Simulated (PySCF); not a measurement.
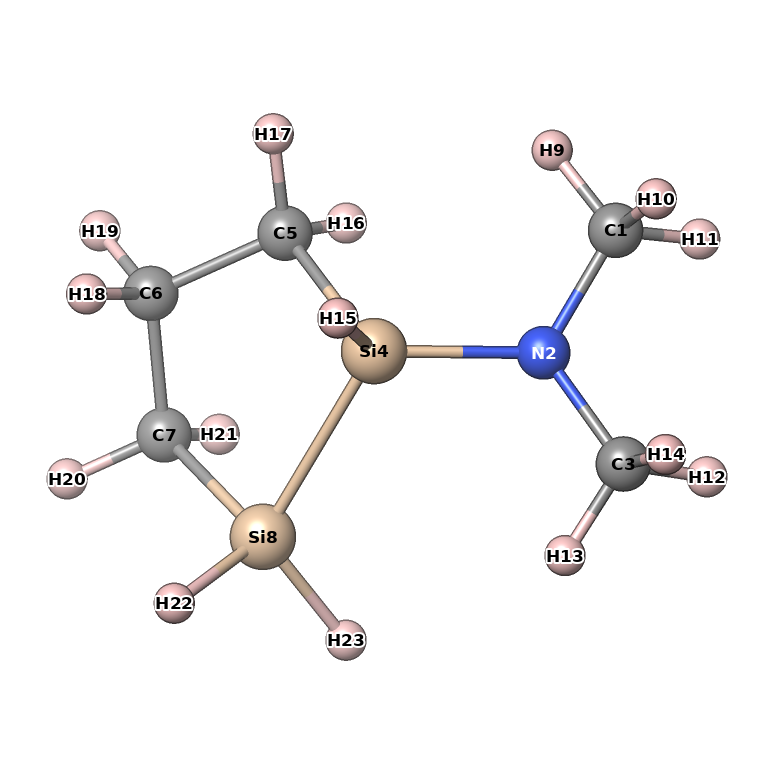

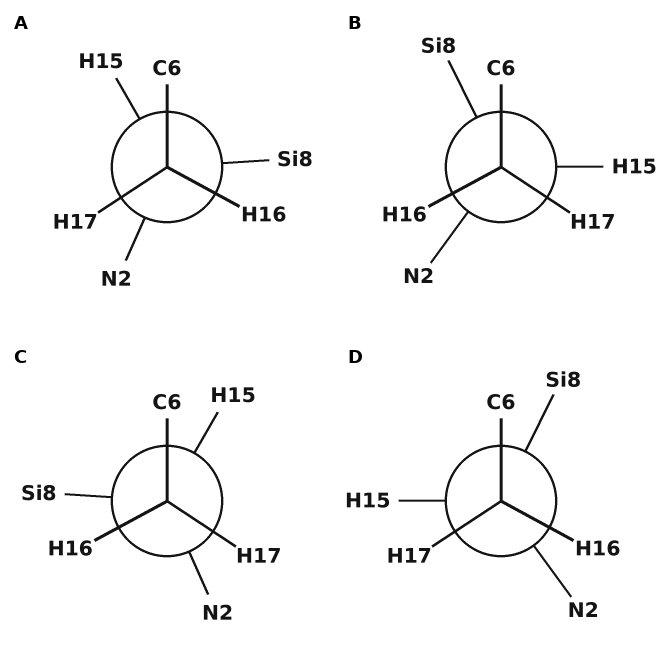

Depth is shown by fading: the farther an atom, the more it takes the colour of the background. Bonds that would overlap in a projection are set slightly apart. The computed structure is the end point of a PBE0-D3(BJ)/def2-SVP optimisation. No frequency run is at hand to confirm it as a minimum.

Which Newman projection shows the view along C5–Si4, with C5 in front?

D. The torsion angle C6–C5–Si4–Si8 is 26°, synperiplanar.

Run time: the PBE0-D3(BJ)/def2-SVP geometry optimisation behind this (23 atoms in its input) took 2.2 min of wall time on one thread of Arm Neoverse V1, with a peak memory of 0.89 GiB. The host was shared, so the time is rough.
